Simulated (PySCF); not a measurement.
**C6H13N3Si: density, localisation and related maps**

The calculation's input:

```
{"job": {"kind": "nmr", "xc": "PBE0", "basis": "pcSseg-1"}, "charge": 0, "multiplicity": 1}
C     -2.103595     0.815810    -0.711856
C     -1.345206    -0.189124     0.159622
C     -1.411499     0.205210     1.630932
C     -1.884919    -1.602564    -0.057604
N      0.042773    -0.173239    -0.258387
N      0.422866    -0.695099    -1.400150
C      1.721340    -0.454547    -1.458435
C      2.102347     0.241164    -0.300487
Si     3.765908     0.885333     0.256096
N      0.996017     0.396388     0.426924
H     -1.712084     1.819127    -0.559051
H     -1.992573     0.553753    -1.761301
H     -3.159794     0.811561    -0.457413
H     -2.446815     0.218508     1.960488
H     -0.856330    -0.505091     2.238098
H     -0.977062     1.189604     1.779739
H     -2.937108    -1.644593     0.210228
H     -1.769926    -1.887866    -1.099878
H     -1.338397    -2.313928     0.557659
H      2.316519    -0.772180    -2.289559
H      4.540441    -0.210648     0.847589
H      3.560086     1.953799     1.230384
H      4.462258     1.385605    -0.933558
```

Launched as:

```sh
OMP_NUM_THREADS=1 python probes_run.py task.json out
```

Geometry: GFN2-xTB.

These are results of PBE0/pcSseg-1, SCF density, gas phase, non-relativistic in PySCF, not measurements.

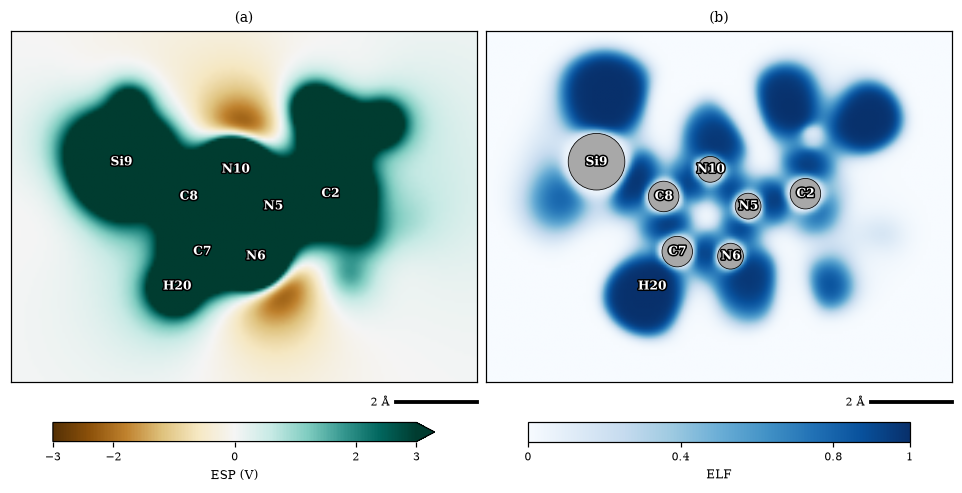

Figure 1. (a) electrostatic potential; (b) ELF on the plane of atoms C2, N5 and N10. Grey discs cover the atomic cores in the ELF map.

Q: What does the map show?

A: Atoms in the plane: C, N, Si and H.
N–N (1.30 Å): the ELF peaks at about 0.90 between the atoms, as expected for localised, covalent bonding.
C–N (1.32 Å): the ELF peaks at about 0.90 between the atoms, as expected for localised, covalent bonding.
C–C (1.40 Å): the ELF peaks at about 0.95 between the atoms: a covalent bond.
C–Si (1.87 Å): the ELF peaks at about 1 between the atoms (a shared electron pair).
C–H (1.07 Å): the ELF climbs to about 1 towards the hydrogen, as it does in any bond to H: a covalent bond by its length.
The ELF also peaks beside N6 and N10, away from the bonds: lone-pair regions.
In this plane, outside the dense part of the molecule, the potential is most negative (−2.1 V) near N10.

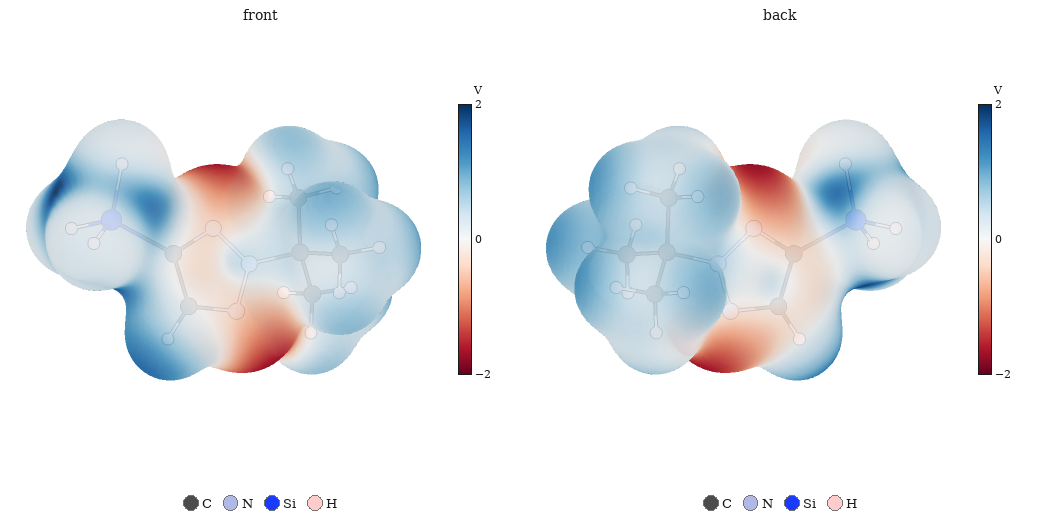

Figure 2. The molecular electrostatic potential painted on the density surface at 0.004 e/bohr³, seen from the front and from behind; red is negative and blue positive.

Q: Which sites attract a positive test charge, and which a negative one?

A: A positive charge is drawn to the negative regions and a negative charge to the positive ones. The most negative region (about −1.7 V) lies over N6 and N10, the most positive (about +1.8 V) over Si9.

Cost: the PBE0/pcSseg-1 NMR shielding run behind this (23 atoms in its input) took 73 s (wall time) on one thread of Intel Xeon Platinum 8488C, with a peak memory of 1.1 GiB. The host was shared, so the time is rough.
